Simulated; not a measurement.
# What LaGaO3 (Pm-3m) distorts into, part 2 of 3

Wanted: the energy along a soft mode of LaGaO3 (Pm-3m) and the structure at the end.

DFT PBEsol, scalar-relativistic, plane waves, PAW; PAW set soft_1.

So far, highest frequency on the path or at a solved wavevector (cm⁻¹): step 2 (phonons on a q mesh) 790. Also lowest frequency on the path (cm⁻¹): step 2 -213.

### 4. The mode frozen in, largest atomic shift 0.32 Å

The atoms are moved along the unstable eigenvector, the largest shift by 0.32 Å, with the cell fixed.

Input file input.yaml:

```yaml
crystal:
  lattice:
    - [3.8649841263, 3.8649841263, 0.0]
    - [3.8649841263, 0.0, 3.8649841263]
    - [3.8649841263, 0.0, -3.8649841263]
  atoms:
    - { symbol: La, position: [0.5, 0.25, 0.75] }
    - { symbol: La, position: [0.5, 0.75, 0.25] }
    - { symbol: Ga, position: [0.0, 0.0, 0.0] }
    - { symbol: Ga, position: [0.0, 0.5, 0.5] }
    - { symbol: O, position: [0.5, 0.691455343, 0.75] }
    - { symbol: O, position: [0.5, 0.308544657, 0.25] }
    - { symbol: O, position: [0.058544657, 0.191455343, 0.691455343] }
    - { symbol: O, position: [-0.058544657, 0.808544657, 0.308544657] }
    - { symbol: O, position: [0.058544657, 0.25, 0.191455343] }
    - { symbol: O, position: [-0.058544657, 0.75, 0.808544657] }
kpoints:
  mp_grid: { grid: [6, 6, 6] }
hamiltonian:
  xc: pbesol
  pseudopotentials: { kind: paw, paw: { folder: soft_1 }, xc_functional: pbe }
scf:
  occupations: { method: gaussian, width: 0.02 }
output:
  forces: true
  stress: true
  eigenvalues: true
```

The run is started by

```
$ dft run input.yaml --threads 4 --pin off --max-ram 10240MiB --backend cpu --events-out ev --progress --plain --runs-dir out
```

Numbers of over 12 decimals in the logs are rounded to 6 here.

The log of the run:

```text
[...]
Crystal: 10 atoms, lattice volume = 115.471 Å³
Basis set: ecut = 420 eV, 2229 PW (Γ), exchange–correlation on 80×80×80 points (8 copies of the dense FFT grid, shifted against one another)
Bands: 52, of which v1, the nominal top of the filled ones, is band 42 counted from 1 (41 counted from 0)
Symmetry: 12 space group operations
[...]
k-points: 32 of 216
[...]
k-point 0: bands = [... 38 lower, 11.0922, 11.1614, 11.1614, 11.1636, 15.2585, 15.6864, 15.6864, 16.1389, ... 6 higher]
  k-point 1: bands = [... 38 lower, 10.9655, 11.0609, 11.1268, 11.1483, 15.6226, 15.7703, 15.8173, 16.1128, ... 6 higher]
  k-point 2: bands = [... 38 lower, 10.9361, 10.9559, 11.1731, 11.1963, 15.9695, 15.9741, 16.0778, 16.0865, ... 6 higher]
  k-point 31: bands = [... 38 lower, 10.8300, 10.8300, 10.8300, 10.8300, 16.1506, 16.1506, 16.1510, 16.1510, ... 6 higher]
[key lines of the parts left out:]
SCF converged after 9 iterations
Free energy (F): -23186.719632 eV
Fermi energy:    13.308986 eV
P = ⅓ Tr σ = 1.9778 GPa (19.778 kbar)
```

The job ended after 4.5 s (4 threads of Arm Neoverse V1, shared host; peak memory 0.58 GiB).

Numbers from this step:

* pressure: 1.978 GPa
* gap on the k-mesh: 3.899 eV
* energy from the undistorted cell: -44.69 meV/atom

The energy, extrapolated to zero smearing, is -44.69 meV/atom against the undistorted cell.

The run ends at a pressure of 1.98 GPa, with forces up to 0.100 eV/Å.

### 5. Energy along the mode, all amplitudes (two of the runs are shown above)

An imaginary frequency means negative curvature, so the energy should fall and then rise again as anharmonic terms take over.

This step gave:

```yaml
depth_at_the_lowest_point_sampled: 44.69 meV/atom
largest_atomic_shift_at_that_point: 0.32 Å
```

Energy from the parent against largest atomic shift:

```
largest atomic shift (Å)  energy from the parent (meV/atom)
                   0.000                                  0
                   0.040                              -1.27
                   0.080                              -4.97
                   0.140                              -14.2
                   0.220                              -30.1
                   0.320                              -44.7
                   0.450                              -22.6
                   0.600                                136
```

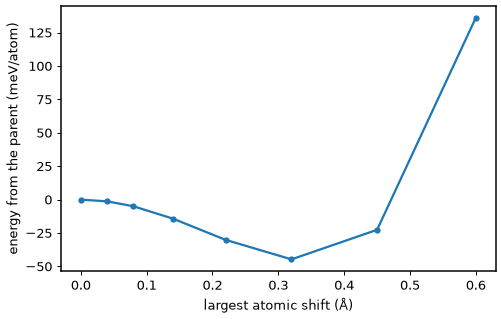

Energy from the parent against largest atomic shift.

Displacement at unit largest shift by atom:

```
atom   x (Å)   y (Å)   z (Å)   size
 La1   0.000   0.000   0.000  0.000
 La2   0.000   0.000   0.000  0.000
 Ga3   0.000   0.000   0.000  0.000
 Ga4   0.000   0.000   0.000  0.000
  O5  -0.707   0.000  -0.707  1.000
  O6   0.707   0.000   0.707  1.000
  O7  -0.707   0.707   0.000  1.000
  O8   0.707  -0.707   0.000  1.000
  O9   0.000   0.707   0.707  1.000
 O10   0.000  -0.707  -0.707  1.000
```

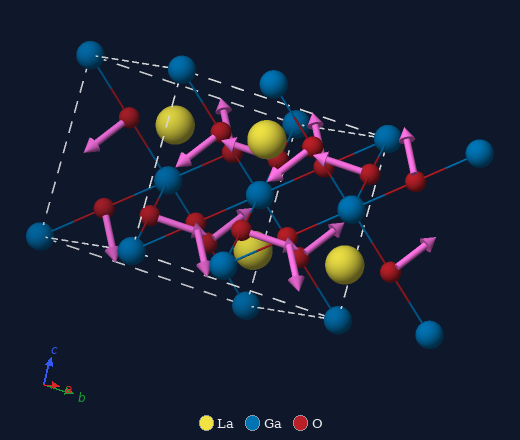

Displacement at unit largest shift as arrows, the longest 1.000 Å. 2×1×1 cells are drawn. Some periodic images of atoms are drawn too.

The lowest of the steps tried is at 0.32 Å, 44.7 meV/atom below the parent; the bottom of the well need not coincide with a step.

### 6. Relaxation from the frozen mode

Starting from the lowest point found, all atoms and the cell are let go, so that strain and other modes of the same symmetry can join in.

input.yaml, as its differences from that of step 4:

```diff
@@ -22,3 +22,3 @@
 scf:
-  occupations: { method: gaussian, width: 0.02 }
+  occupations: { method: fixed }
 output:
@@ -27 +27,6 @@
   eigenvalues: true
+relax:
+  adjacent_minimum: "off"
+  f_tol: 0.002
+  max_steps: 120
+  cell: { stress_tol: 0.03 }
```

The log of the run:

```text
[...]
Crystal: 10 atoms, lattice volume = 115.471 Å³
Basis set: ecut = 420 eV, 2229 PW (Γ), exchange–correlation on 80×80×80 points (8 copies of the dense FFT grid, shifted against one another)
Bands: 52, of which v1, the nominal top of the filled ones, is band 42 counted from 1 (41 counted from 0)
Symmetry: 12 space group operations
[...]
k-points: 32 of 216
[...]
SCF iter   1: F=—  HF=-23187.789619 eV  |F-HF|=—  |Δ(HF+E_count)|=         —  Δρ=8.11e-2  dr2=5.00e0  ethr=3.10e-3  ⟨swp⟩=3.5  Hψ=5941  notcnv=0  defer=36
[...]
SCF iter   9: F=-23186.719632 eV  HF=-23186.719632 eV  |F-HF|=7.49e-10  |Δ(HF+E_count)|=   1.14e-7  Δρ=3.88e-6  dr2=1.39e-8  ethr=1.19e-10  ⟨swp⟩=16.1  Hψ=9734  notcnv=0
SCF 1 converged in 9 iterations: F = -23186.719632 eV  dr2 = 1.39e-8
[...]
relax step   1: F+E_penalty+E_count = -23186.71963244 eV  Δ(F+E_penalty+E_count) = +0.000e0 eV  max|allowed force component| = 7.057e-2 eV/Å  Δτ_max = 0.0000 Å  P = +1.978 GPa  Ω = 115.471 Å³  (9 SCF iters, dr2 threshold 1.00e-7 eV, accepted)
Crystal: 10 atoms, lattice volume = 116.084 Å³
Basis set: ecut = 420 eV, 2247 PW (Γ), exchange–correlation on 80×80×80 points (8 copies of the dense FFT grid, shifted against one another)
[...]
iter 1 solved again at ethr=8.08e-6 eV; its pass at ethr=3.10e-3 eV (dr2=6.79e-3 eV) is discarded
[...]
SCF iter   5: F=-23186.738495 eV  HF=-23186.738495 eV  |F-HF|=6.40e-7  |Δ(HF+E_count)|=   3.23e-6  Δρ=2.64e-5  dr2=3.98e-7  ethr=1.19e-9  ⟨swp⟩=16.1  Hψ=13202  notcnv=0
SCF 2 converged in 5 iterations: F = -23186.738495 eV  dr2 = 3.98e-7
relax step   2: F+E_penalty+E_count = -23186.73849455 eV  Δ(F+E_penalty+E_count) = -1.886e-2 eV  max|allowed force component| = 7.639e-2 eV/Å  Δτ_max = 0.0156 Å  P = +0.789 GPa  Ω = 116.084 Å³  energy of the carried Pulay correction = -1.620e-3 eV  (5 SCF iters, dr2 threshold 1.00e-6 eV, accepted)
Crystal: 10 atoms, lattice volume = 116.770 Å³
Basis set: ecut = 420 eV, 2253 PW (Γ), exchange–correlation on 80×80×80 points (8 copies of the dense FFT grid, shifted against one another)
[...]
SCF iter   5: F=-23186.747322 eV  HF=-23186.747323 eV  |F-HF|=9.06e-7  |Δ(HF+E_count)|=   7.24e-7  Δρ=2.26e-5  dr2=3.68e-7  ethr=1.19e-9  ⟨swp⟩=15.7  Hψ=11211  notcnv=0
SCF 3 converged in 5 iterations: F = -23186.747322 eV  dr2 = 3.68e-7
relax step   3: F+E_penalty+E_count = -23186.74732168 eV  Δ(F+E_penalty+E_count) = -8.827e-3 eV  max|allowed force component| = 6.084e-2 eV/Å  Δτ_max = 0.0030 Å  P = -0.198 GPa  Ω = 116.770 Å³  energy of the carried Pulay correction = -3.422e-3 eV  (5 SCF iters, dr2 threshold 1.00e-6 eV, accepted)
[...]
relax step   4: F+E_penalty+E_count = -23186.75235678 eV  Δ(F+E_penalty+E_count) = -5.035e-3 eV  max|allowed force component| = 1.347e-4 eV/Å  Δτ_max = 0.0180 Å  P = +0.354 GPa  Ω = 116.636 Å³  energy of the carried Pulay correction = -3.073e-3 eV  (6 SCF iters, dr2 threshold 3.49e-7 eV, accepted)
[...]
relax step   5: F+E_penalty+E_count = -23186.75199224 eV  Δ(F+E_penalty+E_count) = +3.645e-4 eV  max|allowed force component| = 1.272e-4 eV/Å  Δτ_max = 0.0008 Å  P = -0.019 GPa  Ω = 116.871 Å³  energy of the carried Pulay correction = -3.687e-3 eV  (4 SCF iters, dr2 threshold 4.01e-7 eV, accepted)
[...]
relax step   6: F+E_penalty+E_count = -23186.75645253 eV  Δ(F+E_penalty+E_count) = -4.460e-3 eV  max|allowed force component| = 2.414e-4 eV/Å  Δτ_max = 0.0000 Å  P = +0.042 GPa  Ω = 116.871 Å³  stress off target by 6.49e-2 GPa  SCF on the basis re-selected at this cell (its energy is not comparable with the rows above)  (7 SCF iters)
[...]
relax step   7: F+E_penalty+E_count = -23186.75639994 eV  Δ(F+E_penalty+E_count) = +5.259e-5 eV  max|allowed force component| = 2.686e-6 eV/Å  Δτ_max = 0.0002 Å  P = +0.001 GPa  Ω = 116.895 Å³  energy of the carried Pulay correction = -6.060e-5 eV  (4 SCF iters, dr2 threshold 1.05e-8 eV, accepted)
[...]
SCF iter   4: F=-23186.756483 eV  HF=-23186.756483 eV  |F-HF|=3.64e-12  |Δ(HF+E_count)|=  4.37e-11  Δρ=1.49e-7  dr2=1.31e-11  ethr=1.00e-12  ⟨swp⟩=12.7  Hψ=9877  notcnv=0
SCF 8 converged in 4 iterations: F = -23186.756483 eV  dr2 = 1.31e-11
relax step   8: F+E_penalty+E_count = -23186.75648269 eV  Δ(F+E_penalty+E_count) = -8.275e-5 eV  max|allowed force component| = 7.305e-6 eV/Å  Δτ_max = 0.0000 Å  P = +0.002 GPa  Ω = 116.895 Å³  stress off target by 2.70e-3 GPa  SCF on the basis re-selected at this cell (its energy is not comparable with the rows above)  (4 SCF iters)
[...]
SCF converged after 4 iterations
Free energy (F): -23186.756483 eV
[...]
Internal energy: -23186.756483 eV  (E = F + TS)
E sigma→0 (E₀):  -23186.756483 eV
Fermi energy:    11.175895 eV
[...]
--- Stress (GPa, compression-positive) ---
        0.001527      -0.001177       0.001177
       -0.001177       0.001527       0.001177
        0.001177       0.001177       0.001527
  P = ⅓ Tr σ = 0.0015 GPa (0.015 kbar)
--- Band table (eV; the first three rows and the last of 32) ---
  k-point 0: bands = [... 38 lower, 10.8314, 10.9371, 10.9371, 11.0328, 14.8792, 15.6120, 15.6120, 15.9085, ... 6 higher]
  k-point 1: bands = [... 38 lower, 10.7529, 10.8429, 10.8827, 11.0039, 15.2346, 15.6606, 15.7039, 15.9197, ... 6 higher]
  k-point 2: bands = [... 38 lower, 10.6694, 10.7395, 10.9789, 11.0043, 15.8147, 15.8420, 15.8682, 15.9157, ... 6 higher]
  k-point 31: bands = [... 38 lower, 10.5032, 10.5032, 10.5032, 10.5032, 15.9313, 15.9313, 15.9980, 15.9980, ... 6 higher]
--- Relaxed structure (6 steps of the walk, 6 accepted, 2 SCFs on fresh bases) ---
  F+E_penalty+E_count = -23186.75648269 eV   max|allowed force component| = 7.305e-6 eV/Å   (the final SCF, on the basis selected at the relaxed cell)
  cell:  # Å, volume = 116.8953 Å³
    - [3.856520, 3.856520, 0.048888]
    - [3.905408, 0.0, 3.905408]
    - [3.856520, -0.048888, -3.856520]
  atoms:
    - { symbol: La, position: [0.5, 0.25, 0.750000] }
    - { symbol: La, position: [0.500000, 0.75, 0.250000] }
    - { symbol: Ga, position: [0, 0, 0] }
    - { symbol: Ga, position: [1.0706496453294356e-18, 0.5, 0.500000] }
    - { symbol: O, position: [0.5, 0.684573, 0.750000] }
    - { symbol: O, position: [0.5, 0.315427, 0.250000] }
    - { symbol: O, position: [0.065427, 0.184573, 0.684573] }
    - { symbol: O, position: [-0.065427, 0.815427, 0.315427] }
    - { symbol: O, position: [0.065427, 0.250000, 0.184573] }
    - { symbol: O, position: [-0.065427, 0.750000, 0.815427] }
```

Run time: 31 s. Hardware: 4 threads; peak memory 0.6 GiB.

Relaxation path:

```
step  energy less that of the first step (eV)  largest force component (eV/Å)  pressure (GPa)  volume (Å³)
   1                                   0.0000                          0.0706            1.98       115.47
   2                                  -0.0189                          0.0764            0.79       116.08
   3                                  -0.0277                          0.0608           -0.20       116.77
   4                                  -0.0327                          0.0001            0.35       116.64
   5                                  -0.0324                          0.0001           -0.02       116.87
  6*                                  -0.0368                          0.0002            0.04       116.87
   7                                  -0.0368                          0.0000            0.00       116.90
  8*                                  -0.0369                          0.0000            0.00       116.90
```

Relaxation steps marked * repeat the geometry before them on a plane-wave basis chosen anew for their cell, so energy and pressure can jump there.

The run keeps the 12 symmetry operations that it works with, so distortions that break them were not tested.

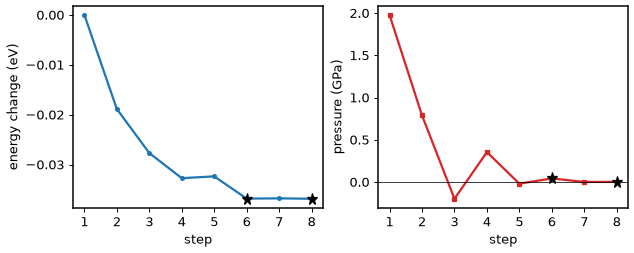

Energy and pressure along the relaxation. Stars mark steps on a basis chosen anew.

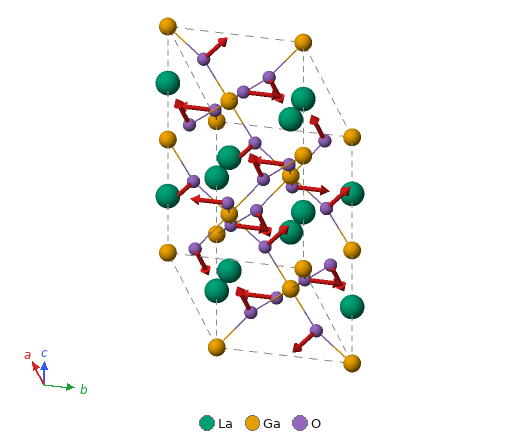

Displacements in the relaxation, exaggerated, measured against the changing cell; the longest in the cell stands for 0.04 Å. Bonds to atoms that aren't drawn are left out. Some periodic images of atoms are drawn too.

```
conventional cell, symmetrised  before   after  change
                         a (Å)   5.466   5.523  +1.0 %
                         b (Å)   5.466   5.523  +1.0 %
                         c (Å)  13.389  13.275  -0.9 %
              volume (Å³/atom)   11.55   11.69  +1.2 %
```

The atoms that moved most (Å, as changes of fractional coordinates times the final cell):

```
atom      dx      dy      dz  length
  O5  -0.027   0.000  -0.027   0.038
  O8   0.027  -0.027   0.000   0.038
 O10   0.000  -0.027  -0.027   0.038
  O7  -0.027   0.027   0.000   0.038
  O6   0.027   0.000   0.027   0.038
  O9   0.000   0.027   0.027   0.038
```

Numbers from this step:

| Quantity | Value |
| --- | --- |
| pressure | 0.001527 GPa |
| gap on the k-mesh | 3.703 eV |
| volume per atom | 11.69 Å³ |

The distorted start has space group R-3c; the relaxation ends in R-3c.

### 7. The new phase in its own primitive cell

The relaxed structure is symmetrised, reduced to its primitive cell and relaxed tightly, as its phonons need.

input.yaml, the sections that differ from step 6:

```yaml
crystal:
  lattice:
    - [2.7615407714, 1.5943763078, 4.4249007047]
    - [-2.7615407714, 1.5943763078, 4.4249007047]
    - [0.0, -3.1887526155, 4.4249007047]
  atoms:
    - { symbol: La, position: [0.75, 0.75, 0.75] }
    - { symbol: La, position: [0.25, 0.25, 0.25] }
    - { symbol: Ga, position: [0.5, 0.5, 0.5] }
    - { symbol: Ga, position: [0.0, 0.0, 0.0] }
    - { symbol: O, position: [0.1845726411, 0.75, 0.3154273589] }
    - { symbol: O, position: [0.8154273589, 0.25, 0.6845726411] }
    - { symbol: O, position: [0.6845726411, 0.8154273589, 0.25] }
    - { symbol: O, position: [0.3154273589, 0.1845726411, 0.75] }
    - { symbol: O, position: [0.75, 0.3154273589, 0.1845726411] }
    - { symbol: O, position: [0.25, 0.6845726411, 0.8154273589] }
relax:
  adjacent_minimum: "off"
  f_tol: 0.001
  max_steps: 60
  cell: { stress_tol: 0.01 }
# kpoints, hamiltonian, scf, output: as in step 6
```

The log of the run:

```text
[...]
Crystal: 10 atoms, lattice volume = 116.895 Å³
Basis set: ecut = 420 eV, 2253 PW (Γ), exchange–correlation on 80×80×80 points (8 copies of the dense FFT grid, shifted against one another)
Bands: 52, of which v1, the nominal top of the filled ones, is band 42 counted from 1 (41 counted from 0)
Symmetry: 12 space group operations
[...]
k-points: 32 of 216
[...]
- { symbol: Ga, position: [0.5, 0.5, 0.500000] }
    - { symbol: Ga, position: [0.0, 0.0, 0.0] }
    - { symbol: O, position: [0.184573, 0.75, 0.315427] }
    - { symbol: O, position: [0.815427, 0.250000, 0.684573] }
    - { symbol: O, position: [0.684573, 0.815427, 0.250000] }
    - { symbol: O, position: [0.3154273589, 0.1845726411, 0.75] }
    - { symbol: O, position: [0.750000, 0.315427, 0.184573] }
    - { symbol: O, position: [0.250000, 0.6845726411, 0.815427] }
[key lines of the parts left out:]
SCF converged after 6 iterations
Free energy (F): -23186.756483 eV
Fermi energy:    11.175895 eV
P = ⅓ Tr σ = 0.0015 GPa (0.015 kbar)
```

Elapsed: 8.9 s, on 4 threads; peak memory 0.6 GiB; 34 s of CPU time.

Little changed from the start: no atom moved by 0.005 Å and no cell edge by 0.1 %.

This step gave:

```
pressure           : 0.001531 GPa
direct gap on mesh : 3.846 eV
```

The largest force component left is 0.0100 meV/Å and the pressure is 0.002 GPa, within the tolerances set. The cell now holds 11.69 Å³/atom.

(Continued in part 3 of 3.)

[Logs are printed without paths, hosts, clocks, repeated set-up lines and the standing remarks that a program may print on its own settings, such as how far it seeks lower states.]

[Hosts, paths, dates, database ids (printed as entryN), source tags and the programs' standing remarks are cut or masked in the printed files.]
